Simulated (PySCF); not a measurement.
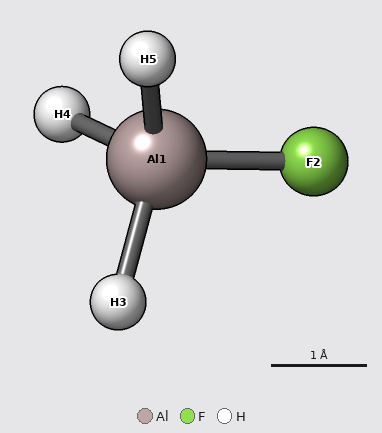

*The input geometry (ball-and-stick view, seen at a tilt; atoms are numbered from 1 in the order of the input). Sticks mark near contacts.*

Bond lengths as drawn: Al–F 1.76 Å and Al–H 1.64 Å.

## Frequency calculation of AlH$_{3}$F (charge −1)

The run: frequency calculation of AlH$_{3}$F, charge −1, SMILES [H][Al-]([H])([H])[F]. Method and program: HF/6-311G, RHF (PySCF 2.14.0).

The geometry was optimised with HF/6-311G symmetrised.

**What the program printed**
```
PySCF version 2.14.0

[INPUT] num. atoms = 5
[INPUT] num. electrons = 26
[INPUT] charge = -1
[INPUT] spin (= nelec alpha-beta = 2S) = 0
[INPUT] symmetry False subgroup None
[INPUT] Mole.unit = angstrom
[INPUT] Symbol           X                Y                Z      unit          X                Y                Z       unit  Magmom
[INPUT]  1 Al    -0.017281000000   0.001028000000  -0.649264000000 AA   -0.032656357159   0.001942638456  -1.226931142540 Bohr   0.0
[INPUT]  2 F      0.029542000000  -0.001749000000   1.109823000000 AA    0.055826289172  -0.003305130992   2.097261516743 Bohr   0.0
[INPUT]  3 H      1.517087000000  -0.006731000000  -1.220726000000 AA    2.866878937138  -0.012719746544  -2.306837813136 Bohr   0.0
[INPUT]  4 H     -0.798174000000   1.347512000000  -1.157108000000 AA   -1.508330259749   2.546428629565  -2.186617216543 Bohr   0.0
[INPUT]  5 H     -0.813141000000  -1.335343000000  -1.160789000000 AA   -1.536613790655  -2.523432552355  -2.193573298408 Bohr   0.0

nuclear repulsion = 53.5479685712049
number of shells = 27
number of NR pGTOs = 81
number of NR cGTOs = 43
basis = 6-311g
ecp = {}

******** <class 'pyscf.scf.hf.RHF'> ********
method = RHF
initial guess = minao
damping factor = 0
level_shift factor = 0
DIIS = <class 'pyscf.scf.diis.CDIIS'>
diis_start_cycle = 1
diis_space = 8
diis_damp = 0
SCF conv_tol = 1e-09
SCF conv_tol_grad = None
SCF max_cycles = 50
direct_scf = True
direct_scf_tol = 1e-13
Set gradient conv threshold to 3.16228e-05
Initial guess from minao.
init E= -342.599491266722
  HOMO = -0.309092648272206  LUMO = 0.0505385361709503  gap/eV = 9.78606
cycle= 1 E= -343.122971967512  delta_E= -0.523  |g|= 0.539  |ddm|= 1.41
  HOMO = -0.182929730584994  LUMO = 0.258017392690389  gap/eV = 11.99878
cycle= 2 E= -343.161257520785  delta_E= -0.0383  |g|= 0.373  |ddm|= 0.589
  HOMO = -0.197825548698992  LUMO = 0.255185588978953  gap/eV = 12.32706
cycle= 3 E= -343.179559050159  delta_E= -0.0183  |g|= 0.0224  |ddm|= 0.18
  HOMO = -0.203223891793788  LUMO = 0.254241445697962  gap/eV = 12.44827
cycle= 4 E= -343.179875069454  delta_E= -0.000316  |g|= 0.00374  |ddm|= 0.0634
  HOMO = -0.203063349533538  LUMO = 0.254311240435665  gap/eV = 12.44580
cycle= 5 E= -343.179882586744  delta_E= -7.52e-06  |g|= 0.000793  |ddm|= 0.00905
  HOMO = -0.203029018119714  LUMO = 0.254327355721748  gap/eV = 12.44530
cycle= 6 E= -343.179882971662  delta_E= -3.85e-07  |g|= 0.000239  |ddm|= 0.00148
  HOMO = -0.203025489781711  LUMO = 0.254326867567441  gap/eV = 12.44519
cycle= 7 E= -343.179883002662  delta_E= -3.1e-08  |g|= 3.98e-05  |ddm|= 0.000474
  HOMO = -0.203024221820356  LUMO = 0.254325943066998  gap/eV = 12.44513
cycle= 8 E= -343.179883003404  delta_E= -7.42e-10  |g|= 4.92e-06  |ddm|= 7.64e-05
  HOMO = -0.203025182855905  LUMO = 0.254325519760457  gap/eV = 12.44515
Extra cycle  E= -343.179883003419  delta_E= -1.5e-11  |g|= 1.45e-06  |ddm|= 1.05e-05
converged SCF energy = -343.179883003419
E = -343.1798830034 Eh
frequencies (1/cm) [ 621.6  621.6  689.4  847.4  847.4  921.8 1702.  1702.1 1802. ]
temperature 350.0000 [K]
pressure 101325.00 [Pa]
Rotational constants [GHz] 69.65003 11.85301 11.85288
Symmetry number 3
Zero-point energy (ZPE) 0.02222 [Eh]   58348.795 [J/mol]
                           tot       elec      trans        rot        vib
Entropy [J/mol/K]       251.780      0.000    160.617     80.828     10.335
Cv [J/mol/K]             49.731      0.000     12.472     12.472     24.787
Cp [J/mol/K]             58.045      0.000     20.786     12.472     24.787
Internal energy [J/mol]                      4365.091   4365.091  61063.963
Internal energy [Eh]   -343.15330  -343.17988
Enthalpy [J/mol]                             7275.152   4365.091  61063.963
Enthalpy [Eh]          -343.15219
Gibbs free energy [J/mol]                  -48940.860 -23924.780  57446.748
Gibbs free energy [Eh] -343.18576
```

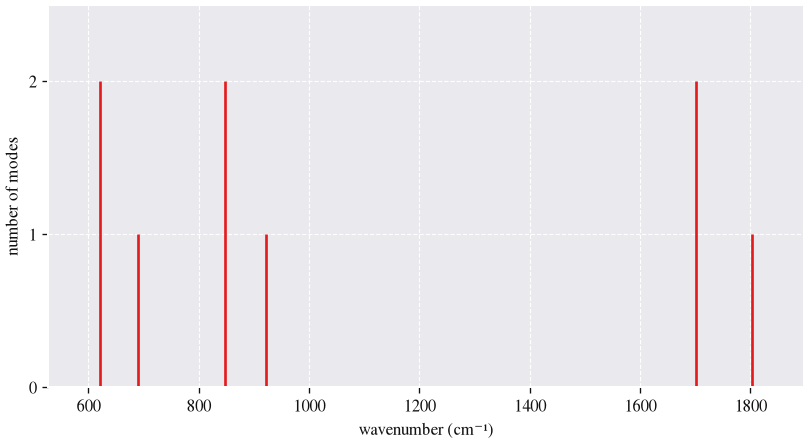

*Harmonic vibrational wavenumbers from the force constants; neighbouring modes closer than 5 cm⁻¹ are counted in one stick.*

9 modes from 622 to 1802 cm⁻¹, none imaginary.

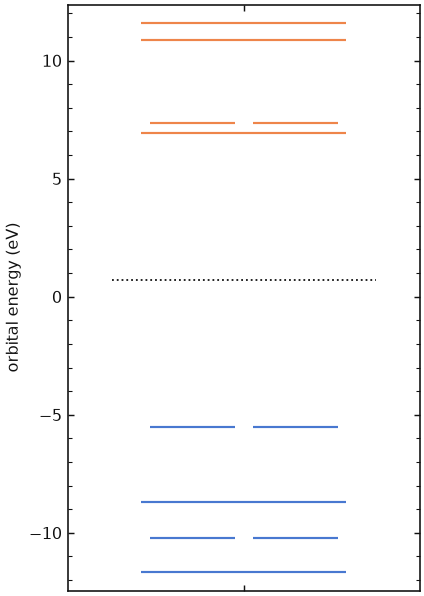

*Orbital energies near the frontier; the dotted line parts filled from empty levels, and levels within 0.02 eV of each other stand side by side.*

Highest filled −5.52 eV, lowest empty 6.92 eV, 12.44 eV apart.

The run was set up as follows.

**The input (run.py)**
```python
# [AlFH3]-
import numpy
from pyscf import gto, scf, symm
from pyscf.hessian import thermo

mol = gto.M(
    atom='mol.xyz',
    max_memory=1860,
    spin=0,
    verbose=4,
    charge=-1,
    basis='6-311g',
)

mf = scf.RHF(mol)
mf.kernel()

etot = mf.e_tot
print('E = %.10f Eh' % etot)
hess = mf.Hessian().kernel()
modes = thermo.harmonic_analysis(mol, hess)
print('frequencies (1/cm)', numpy.round(modes['freq_wavenumber'], 1))
symm.geom.TOLERANCE = 1e-3  # for the symmetry number
th = thermo.thermo(mf, modes['freq_au'], 350, 101325)
thermo.dump_thermo(mol, th)
```

**File mol.xyz**
```
5
AlFH3
Al    -0.017281     0.001028    -0.649264
F      0.029542    -0.001749     1.109823
H      1.517087    -0.006731    -1.220726
H     -0.798174     1.347512    -1.157108
H     -0.813141    -1.335343    -1.160789
```

Command:
```bash
OMP_NUM_THREADS=1 python run.py
```

**Key numbers**

| quantity | value |
| --- | --- |
| outcome | converged |
| total energy | −343.179883 hartree |
| basis functions | 43 |
| HOMO | −5.52 eV |
| LUMO | 6.92 eV |
| zero-point energy | 0.022224 hartree |
| wavenumbers, lowest and highest | 622 and 1802 cm⁻¹ |
| hardware | 1 thread of Intel Xeon @ 2.50GHz (Skylake/Cascade Lake), 189 GiB of memory available, shared host |
| wall time | 12 s |
| peak memory | 0.12 GiB |

Also noted for this run: dipole of an ion depends on the origin.
